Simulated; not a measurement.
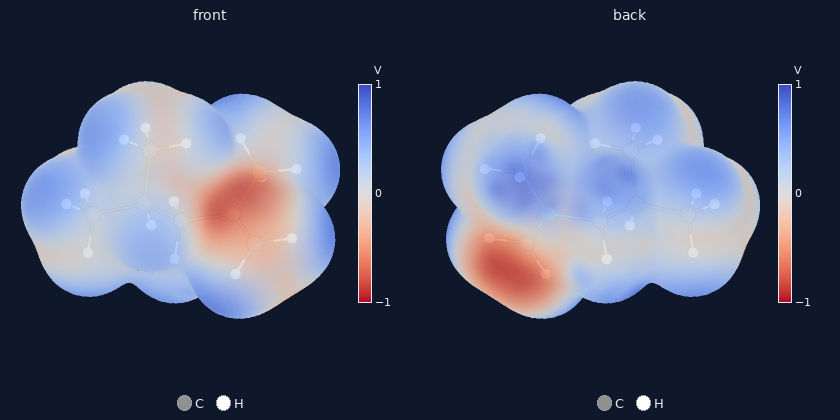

C$_{7}$H$_{14}$ (SMILES C=C(C)CC(C)C). The molecular electrostatic potential painted on the density surface at 0.002 e/bohr³, seen from the front and from behind; the colour scale runs from red (negative) to blue (positive).

Geometry: PBE0-D4/def2-TZVP.

Computed with an electronic-structure code, RKS PBE0-D4/def2-TZVPP.

```yaml
atoms:
  - { symbol: C, position_ang: [0.5268, -2.0872, -1.1292] }
  - { symbol: C, position_ang: [0.5715, -0.7586, -1.1346] }
  - { symbol: C, position_ang: [1.7743, -0.0096, -1.6131] }
  - { symbol: C, position_ang: [-0.5950, 0.0655, -0.6541] }
  - { symbol: C, position_ang: [-0.7405, 0.1250, 0.8713] }
  - { symbol: C, position_ang: [-1.9736, 0.9311, 1.2488] }
  - { symbol: C, position_ang: [0.5012, 0.6807, 1.5505] }
  - { symbol: H, position_ang: [1.3710, -2.6856, -1.4536] }
  - { symbol: H, position_ang: [-0.3583, -2.6228, -0.8012] }
  - { symbol: H, position_ang: [2.1397, 0.6820, -0.8478] }
  - { symbol: H, position_ang: [2.5875, -0.6817, -1.8909] }
  - { symbol: H, position_ang: [1.5195, 0.6018, -2.4856] }
  - { symbol: H, position_ang: [-1.5224, -0.3411, -1.0698] }
  - { symbol: H, position_ang: [-0.5056, 1.0896, -1.0362] }
  - { symbol: H, position_ang: [-0.8807, -0.9058, 1.2200] }
  - { symbol: H, position_ang: [-2.8764, 0.5207, 0.7887] }
  - { symbol: H, position_ang: [-2.1224, 0.9426, 2.3315] }
  - { symbol: H, position_ang: [-1.8740, 1.9698, 0.9172] }
  - { symbol: H, position_ang: [0.3678, 0.7169, 2.6347] }
  - { symbol: H, position_ang: [1.3803, 0.0664, 1.3446] }
  - { symbol: H, position_ang: [0.7095, 1.7002, 1.2088] }
```

Question: Describe the electrostatic potential map.

Answer: The most negative region (about −0.8 V, or −18 kcal/mol for a unit charge) lies over the π face of C1 and C2, the most positive (about +0.7 V, or +16 kcal/mol for a unit charge) over the H atoms.

Run time: the PBE0-D4/def2-TZVPP single point behind this (21 atoms in its input) needed 6 s on one NVIDIA H100 GPU, with 2 threads of AMD EPYC 7R13. Command: `dft run in.yaml --threads 2 --pin off --events-out ev --progress --plain --max-ram 32768MiB --backend cuda --devices 0, --max-vram 18GiB`. The host and GPU were shared with other jobs. The program was a development build.
